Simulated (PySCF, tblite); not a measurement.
# C5H8BBr2N: geometry, infrared bands and NMR shifts

What infrared bands and NMR shifts should C5H8BBr2N (`CC#[N+][B-](Br)(Br)C1CC1`) show?

Programs: tblite 0.8.0 and PySCF 2.14.0, with density-fitted response routines of our own. Each step states its level of theory. These are calculated values for one molecule in the gas phase, unless marked as measured. Atoms are numbered from 0 throughout.

**1. The starting structure**

17 atoms, charge 0, multiplicity 1; geometry from: force field or distance geometry start.

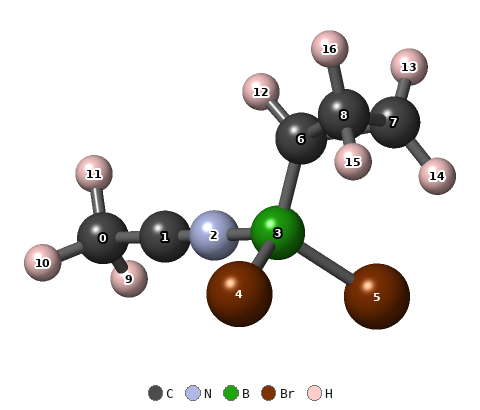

The starting geometry (carbon dark grey, nitrogen light blue, boron green, bromine brown, hydrogen pink), atoms numbered.

**2. Relaxing the molecule with GFN2-xTB**

What the job is given:

```
{"job": {"kind": "relax", "xc": "GFN2-xTB", "basis": "xTB"}, "charge": 0, "multiplicity": 1}
C      3.624700     0.561500    -0.174700
C      2.241300     0.046800    -0.110200
N      1.166400    -0.355000    -0.043000
B     -0.256400    -0.866400     0.021300
Br    -0.764500    -1.892300    -1.613700
Br    -0.273300    -2.198700     1.539100
C     -1.248900     0.349800     0.300900
C     -2.164800     0.108800     1.487500
C     -2.707200     0.235600     0.067100
H      4.212900    -0.026000     0.565000
H      4.040500     0.440700    -1.196300
H      3.624700     1.641900     0.098900
H     -0.768700     1.356000     0.237100
H     -2.176900     0.967800     2.163200
H     -2.245300    -0.917700     1.897700
H     -3.109800    -0.664200    -0.423900
H     -3.201500     1.223300    -0.176200
```

The run is started by

```bash
$ OMP_NUM_THREADS=1 python probes_run.py task.json out
```

One launch serves the whole session: the jobs run in the order shown.

What it wrote:

```text
step      E/eV     max force
  0    -737.48010    1.927
  1    -737.62528    3.298
  2    -737.75957    2.338
  3    -737.85450    0.709
  4    -737.90484    0.662
  5    -737.96624    0.798
  6    -738.01265    0.643
  7    -738.04201    0.400
  8    -738.06079    0.395
  9    -738.07677    0.419
 10    -738.08704    0.286
 11    -738.09295    0.191
 12    -738.09788    0.189
 13    -738.10248    0.197
 14    -738.10588    0.160
 15    -738.10803    0.135
 16    -738.10952    0.102
 17    -738.11079    0.111
 18    -738.11178    0.078
 19    -738.11255    0.096
 20    -738.11333    0.077
 21    -738.11424    0.098
 22    -738.11510    0.074
 23    -738.11573    0.070
 24    -738.11624    0.058
 25    -738.11673    0.075
 26    -738.11721    0.070
 27    -738.11758    0.051
 28    -738.11790    0.062
 29    -738.11827    0.055
 30    -738.11873    0.066
 31    -738.11921    0.057
 32    -738.11959    0.055
 33    -738.11993    0.061
 34    -738.12041    0.064
 35    -738.12115    0.089
 36    -738.12219    0.101
 37    -738.12333    0.084
 38    -738.12436    0.076
 39    -738.12530    0.094
 40    -738.12642    0.095
 41    -738.12782    0.098
 42    -738.12917    0.098
 43    -738.13017    0.068
 44    -738.13081    0.060
 45    -738.13130    0.062
 46    -738.13190    0.058
 47    -738.13258    0.067
 48    -738.13319    0.062
 49    -738.13365    0.043
 50    -738.13399    0.044
 51    -738.13433    0.050
 52    -738.13469    0.061
 53    -738.13511    0.060
 54    -738.13557    0.051
 55    -738.13596    0.055
 56    -738.13628    0.041
 57    -738.13651    0.051
 58    -738.13670    0.040
 59    -738.13687    0.033
 60    -738.13703    0.032
 61    -738.13719    0.031
 62    -738.13735    0.037
 63    -738.13754    0.042
 64    -738.13775    0.047
 65    -738.13798    0.044
 66    -738.13820    0.042
 67    -738.13842    0.043
 68    -738.13870    0.052
 69    -738.13910    0.064
 70    -738.13959    0.064
 71    -738.14009    0.051
 72    -738.14056    0.051
 73    -738.14107    0.063
 74    -738.14176    0.103
 75    -738.14283    0.122
 76    -738.14425    0.100
 77    -738.14583    0.110
 78    -738.14745    0.121
 79    -738.14684    0.235
 80    -738.15071    0.179
 81    -738.15269    0.127
 82    -738.15817    0.092
 83    -738.16049    0.183
 84    -738.16288    0.131
 85    -738.16623    0.124
 86    -738.16854    0.098
 87    -738.16868    0.157
 88    -738.17033    0.075
 89    -738.17140    0.068
 90    -738.17432    0.102
 91    -738.17533    0.148
 92    -738.17615    0.069
 93    -738.17664    0.065
 94    -738.17702    0.059
 95    -738.17750    0.054
 96    -738.17821    0.065
 97    -738.17876    0.063
 98    -738.17956    0.071
 99    -738.18056    0.080
100    -738.18178    0.098
101    -738.18320    0.106
102    -738.18422    0.155
103    -738.18546    0.087
104    -738.18626    0.074
105    -738.18721    0.114
106    -738.18794    0.090
107    -738.18877    0.087
108    -738.18959    0.068
109    -738.19018    0.067
110    -738.19109    0.071
111    -738.19212    0.078
112    -738.19336    0.094
113    -738.19431    0.129
114    -738.19540    0.081
115    -738.19626    0.077
116    -738.19764    0.086
117    -738.19832    0.063
118    -738.19902    0.064
119    -738.19962    0.091
120    -738.20032    0.081
121    -738.20115    0.067
122    -738.20174    0.057
123    -738.20202    0.059
124    -738.20232    0.042
125    -738.20260    0.056
126    -738.20286    0.042
127    -738.20311    0.063
128    -738.20334    0.057
129    -738.20350    0.039
130    -738.20361    0.045
131    -738.20376    0.046
132    -738.20400    0.042
133    -738.20427    0.047
134    -738.20449    0.028
135    -738.20467    0.027
136    -738.20484    0.033
137    -738.20506    0.040
138    -738.20526    0.040
139    -738.20538    0.026
140    -738.20544    0.016
141    -738.20547    0.013
142    -738.20549    0.009
```

Along the way: (not every step is listed)

| step | energy from step 0 (eV) | largest force (eV/Å) |
| --- | --- | --- |
| 0 | 0.0000 | 1.9269 |
| 1 | -0.1452 | 3.2978 |
| 2 | -0.2795 | 2.3380 |
| 3 | -0.3744 | 0.7085 |
| 4 | -0.4247 | 0.6620 |
| 5 | -0.4861 | 0.7985 |
| 6 | -0.5326 | 0.6427 |
| 7 | -0.5619 | 0.3996 |
| 8 | -0.5807 | 0.3951 |
| 20 | -0.6332 | 0.0766 |
| 32 | -0.6395 | 0.0546 |
| 44 | -0.6507 | 0.0598 |
| 56 | -0.6562 | 0.0412 |
| 68 | -0.6586 | 0.0518 |
| 80 | -0.6706 | 0.1787 |
| 92 | -0.6961 | 0.0686 |
| 104 | -0.7062 | 0.0737 |
| 116 | -0.7175 | 0.0864 |
| 128 | -0.7232 | 0.0572 |
| 137 | -0.7250 | 0.0401 |
| 138 | -0.7252 | 0.0399 |
| 139 | -0.7253 | 0.0262 |
| 140 | -0.7253 | 0.0158 |
| 141 | -0.7254 | 0.0131 |
| 142 | -0.7254 | 0.0092 |

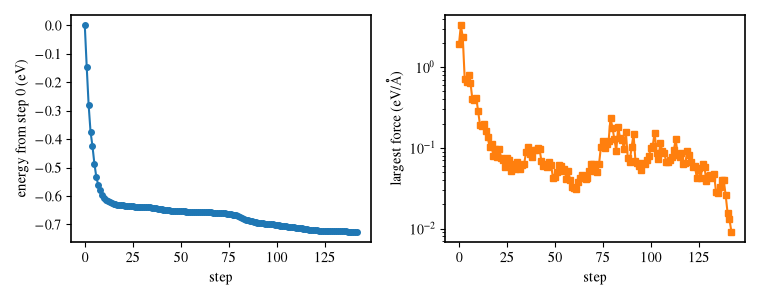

Energy and largest force along the relaxation.

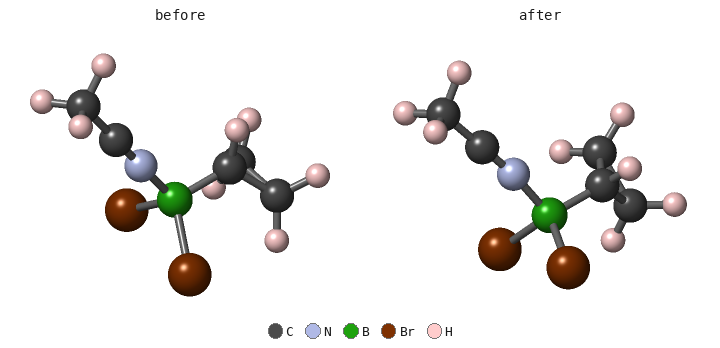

Before and after, at one scale.

Distances of close pairs at the start and the end, largest changes first:

| bond | before (Å) | after (Å) | change (Å) |
| --- | --- | --- | --- |
| C0–C1 | 1.477 | 1.416 | -0.062 |
| C8–H16 | 1.131 | 1.080 | -0.051 |
| C7–C8 | 1.526 | 1.493 | -0.032 |
| B3–Br4 | 1.996 | 2.025 | +0.029 |
| C6–H12 | 1.117 | 1.089 | -0.028 |
| C7–H14 | 1.108 | 1.081 | -0.027 |
| C6–C8 | 1.481 | 1.506 | +0.025 |
| C0–H11 | 1.115 | 1.091 | -0.024 |

The next job starts from the end point, and lists it.

**3. Infrared spectrum with GFN2-xTB**

What the job is given:

```
{"job": {"kind": "ir", "xc": "GFN2-xTB", "basis": "xTB"}, "charge": 0, "multiplicity": 1}
C      3.512550     0.392859     0.160648
C      2.149480     0.054079    -0.018082
N      1.045024    -0.228647    -0.168243
B     -0.328098    -0.757648    -0.436326
Br    -0.307909    -1.051459    -2.439343
Br    -0.361209    -2.486098     0.581047
C     -1.420255     0.314363     0.022834
C     -1.787483     0.506775     1.472011
C     -2.777037    -0.096892     0.530671
H      3.950653    -0.257329     0.919648
H      4.043617     0.255567    -0.782827
H      3.600032     1.432216     0.479054
H     -1.419883     1.226375    -0.571678
H     -1.955096     1.512214     1.828601
H     -1.329245    -0.141366     2.206030
H     -2.990282    -1.151477     0.628352
H     -3.631858     0.488497     0.227157
```

What it wrote:

```text
mode    cm-1     km/mol
  1      33.7      0.03
  2      34.9      3.82
  3      46.9      4.23
  4      57.2      3.81
  5     118.1      0.87
  6     123.4      2.88
  7     152.9      7.96
  8     248.5      6.48
  9     252.7      4.27
 10     262.5      4.55
 11     333.2     10.97
 12     351.7      3.15
 13     364.2      3.58
 14     411.1      5.58
 15     570.8     12.32
 16     677.6     27.13
 17     803.8      3.72
 18     853.8     46.09
 19     868.9     14.59
 20     970.6      0.52
 21     978.8      6.17
 22     983.3      9.54
 23    1015.7     30.41
 24    1061.3     59.01
 25    1070.4     16.33
 26    1074.7      4.43
 27    1082.8      0.13
 28    1117.9      0.46
 29    1162.8      0.58
 30    1258.1      4.89
 31    1350.2     11.81
 32    1357.9     70.67
 33    1381.0     21.79
 34    1381.4     20.03
 35    1449.0      1.67
 36    1490.2      2.08
 37    2377.2     42.62
 38    2990.5     37.95
 39    2997.9      4.38
 40    3000.7      6.02
 41    3007.1      5.02
 42    3075.1     15.51
 43    3081.6      7.76
 44    3085.5     27.18
 45    3100.5     74.54
```

The strongest bands and the atoms that carry them (share of the mass-weighted mode):

```
cm⁻¹  km/mol                                 atoms
 854    46.1                     B3 47 %, H13 16 %
1016    30.4             C6 27 %, C8 21 %, C7 20 %
1061    59.0             N2 27 %, C0 26 %, C1 11 %
1358    70.7  C0 26 %, H10 26 %, H9 26 %, H11 22 %
2377    42.6                      C1 60 %, N2 39 %
2990    38.0                              H12 92 %
3086    27.2          H16 47 %, H15 37 %, H13 11 %
3100    74.5          H16 41 %, H15 22 %, H13 19 %
```

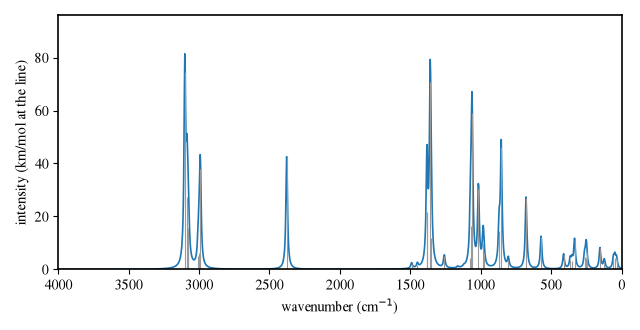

The infrared spectrum from these modes, unscaled. Lines are broadened to a width of 14 cm⁻¹ (Lorentzian).

**4. Nuclear shieldings: PBE0/pcSseg-1**

The job, as its differences from that of step 3:

```diff
@@ -1,2 +1,2 @@
-{"job": {"kind": "ir", "xc": "GFN2-xTB", "basis": "xTB"}, "charge": 0, "multiplicity": 1}
+{"job": {"kind": "nmr", "xc": "PBE0", "basis": "pcSseg-1"}, "charge": 0, "multiplicity": 1}
 C      3.512550     0.392859     0.160648
```

Level: GIAO PBE0/pcSseg-1 NMR shielding, non-relativistic, gas phase.

What it wrote:

```text
coarse grid: 70640 points
cycle   1  E = -5421.7107154098  dE = -1.088e+00  |g| = 1.040e+00  |ddm| = 4.028e+00
cycle   2  E = -5421.6322396260  dE =  7.848e-02  |g| = 9.029e-01  |ddm| = 1.222e+00
cycle   3  E = -5421.7232834882  dE = -9.104e-02  |g| = 5.793e-01  |ddm| = 9.284e-01
cycle   4  E = -5421.7913463835  dE = -6.806e-02  |g| = 1.339e-01  |ddm| = 3.743e-01
cycle   5  E = -5421.7952656528  dE = -3.919e-03  |g| = 2.993e-02  |ddm| = 1.270e-01
cycle   6  E = -5421.7954596232  dE = -1.940e-04  |g| = 4.342e-03  |ddm| = 2.928e-02
cycle   7  E = -5421.7954620098  dE = -2.387e-06  |g| = 1.428e-03  |ddm| = 4.778e-03
final grid: 147368 points
cycle   8  E = -5421.7954690171  dE =  3.754e-07  |g| = 2.038e-03  |ddm| = 3.381e-03
cycle   9  E = -5421.7954668097  dE =  2.207e-06  |g| = 3.825e-03  |ddm| = 3.606e-03
cycle  10  E = -5421.7954697958  dE = -2.986e-06  |g| = 7.413e-04  |ddm| = 2.337e-03
cycle  11  E = -5421.7954699088  dE = -1.130e-07  |g| = 5.169e-05  |ddm| = 5.121e-04
cycle  12  E = -5421.7954699095  dE = -6.803e-10  |g| = 9.829e-06  |ddm| = 6.166e-05
converged SCF energy = -5421.7954699095

GIAO shielding tensors (ppm)
atom      isotropic    diamagn.    paramagn.     s11        s22        s33       span
  0 C      185.443     249.005     -63.562    177.182    177.354    201.794     24.611
  1 C       58.672     275.199    -216.527    -21.265    -13.288    210.568    231.833
  2 N       43.755     332.206    -288.452   -114.468   -110.394    356.126    470.594
  3 B      103.537     180.456     -76.919     83.619    107.249    119.742     36.123
  4 Br    2350.528    3124.923    -774.395   2013.426   2209.908   2828.249    814.823
  5 Br    2459.225    3125.640    -666.415   2120.100   2398.174   2859.402    739.302
  6 C      177.796     248.586     -70.790    144.325    166.641    222.423     78.098
  7 C      182.472     250.654     -68.182    156.152    177.612    213.651     57.499
  8 C      181.309     254.755     -73.446    152.482    177.672    213.772     61.290
  9 H       29.080      25.994       3.087     23.787     27.274     36.180     12.393
 10 H       29.024      25.496       3.528     23.676     27.259     36.139     12.463
 11 H       29.184      27.322       1.862     23.783     26.909     36.861     13.078
 12 H       31.696      32.100      -0.404     23.969     30.030     41.089     17.120
 13 H       31.480      30.703       0.777     25.383     26.318     42.740     17.356
 14 H       31.336      31.576      -0.241     24.034     31.760     38.213     14.179
 15 H       31.030      31.503      -0.473     23.589     31.571     37.930     14.341
 16 H       31.193      30.364       0.828     25.049     26.026     42.503     17.454
```

It took 1.8 min on 1 thread of Arm Neoverse N1, shared host; peak memory 1.2 GiB.

Shifts follow as δ = σ(reference) − σ, with reference shieldings (ppm) from runs at the same level and on the same kind of geometry: 1H TMS 31.72, 13C TMS 186.9, 15N NH3 267.7, 11B BF3·OEt2 100.1, 79Br HBr 2622. The references are single molecules in the gas phase, so shifts against H2O, NH3, PH3, H3PO4 or CFCl3 are not on the usual liquid scales and can be off by tens of ppm. Atoms listed in one row are averaged.

```
       atoms                                 environment  σ (ppm)  δ (ppm)  δ scaled to CDCl3
          C1                       nitrilium-type carbon     58.7    128.3              123.3
          C6                  three-membered-ring carbon    177.8      9.1                7.0
      C7, C8                  three-membered-ring carbon    181.9      5.0                3.0
          C0                methyl carbon α to a nitrile    185.4      1.5               -0.5
H9, H10, H11  hydrogen on a methyl carbon α to a nitrile    29.10     2.62               2.58
    H14, H15    hydrogen on a three-membered-ring carbon    31.18     0.53               0.61
    H13, H16    hydrogen on a three-membered-ring carbon    31.34     0.38               0.46
         H12    hydrogen on a three-membered-ring carbon    31.70     0.02               0.13
          N2            donor nitrogen of a Lewis adduct     43.8    224.0                  –
          B3                  boron bonded to C, 2 Br, N    103.5     -3.5                  –
    Br4, Br5                         bromine bonded to B     2405      217                  –
```

The scaled column applies a straight-line fit of computed shieldings to shifts measured in CDCl3, with any fitted terms for Cl, Br or S neighbours (root-mean-square error 0.16 ppm for H, 1.9 ppm for C).

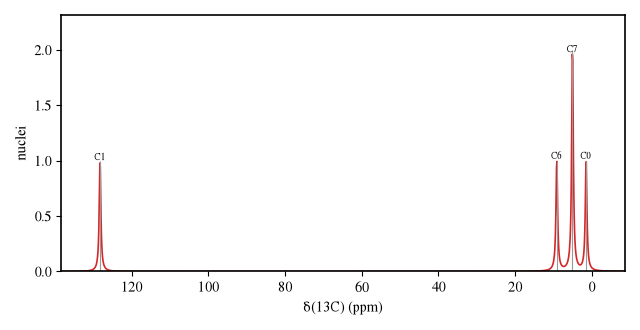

13C lines at the computed shifts, without couplings. Lines are broadened to a width of 0.51 ppm (Lorentzian).

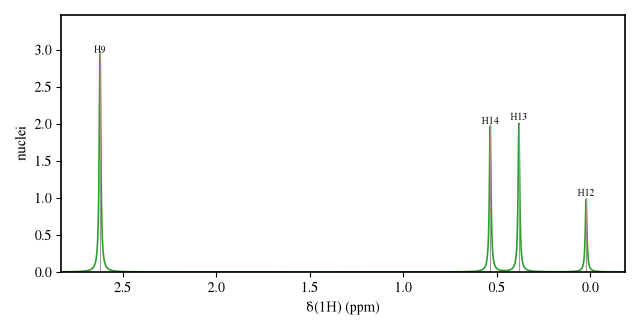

1H lines at the computed shifts, without couplings. Lines are broadened to a width of 0.01 ppm (Lorentzian).

The run also stored atomic charges by several schemes (e):

```csv
atoms,Mulliken,IAO,Hirshfeld,ESP fit
C0,-0.17,-0.46,-0.06,-0.55
C1,0.23,0.29,0.21,0.57
N2,-0.30,0.00,-0.02,-0.24
B3,0.59,-0.01,0.08,-0.23
"Br4, Br5",-0.35,-0.18,-0.17,-0.15
C6,-0.45,-0.26,-0.14,0.10
"C7, C8",-0.20,-0.29,-0.10,-0.32
```

Hirshfeld charges:

C0 -0.06; C1 0.21; N2 -0.02; B3 0.08; Br4 -0.19; Br5 -0.14; C6 -0.14; C7 -0.11; C8 -0.09; H9 0.10; H10 0.10; H11 0.09; H12 0.03; H13 0.04; H14 0.03; H15 0.03; H16 0.04

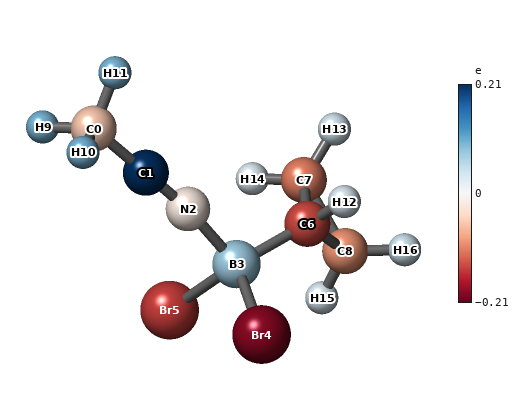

Hirshfeld charges, as colours on the atoms.

Mayer bond orders: C0–C1 1.06, C1–N2 2.67, N2–B3 0.65, B3–Br4 0.89, B3–Br5 0.88, B3–C6 0.91, C6–C7 0.95, C7–C8 0.98, C8–C6 0.97.

Ring of atoms C6, C7, C8: NICS(0) -45.2, NICS(1) -9.4, NICS(1)zz -26.7 ppm (means of both faces).

In rings of three or four atoms NICS is ruled by the nearby σ bonds, so it says little on aromaticity.

**5. Summary of results**

| quantity | value |
| --- | --- |
| strongest single infrared mode (GFN2-xTB) | 3100 cm⁻¹, 75 km/mol |
| zero-point energy (GFN2-xTB) | 76.4 kcal/mol |
| 13C shifts against TMS (PBE0/pcSseg-1, means over atoms taken as alike) | 128.3, 9.1, 5.0, 1.5 ppm |
| 1H shifts against TMS (PBE0/pcSseg-1, means over atoms taken as alike) | 2.62, 0.53, 0.38, 0.02 ppm |
| 15N shifts against NH3 (PBE0/pcSseg-1) | 224.0 ppm |
| 11B shifts against BF3·OEt2 (PBE0/pcSseg-1) | -3.5 ppm |
| 79Br shifts against HBr (PBE0/pcSseg-1, means over atoms taken as alike) | 217 ppm |

What this shows: Over 142 steps the energy fell by 0.725 eV; of the close pairs, C0–C1 changed most, 1.477 to 1.416 Å. All 45 modes are real, so the xTB geometry is a minimum. The strongest single mode, at 3100 cm⁻¹, has its largest shares on H16, H15 and H13 (the list is cut at 3 atoms). GFN2-xTB is a fitted tight-binding method: band positions and strengths are rough. Its intensities can rank the bands wrongly. At PBE0/pcSseg-1: The largest span, 777 ppm, is at Br4, Br5, where the paramagnetic term is -720 ppm. Spin-orbit coupling is left out, which matters for shieldings and couplings at and beside the heavy atoms.
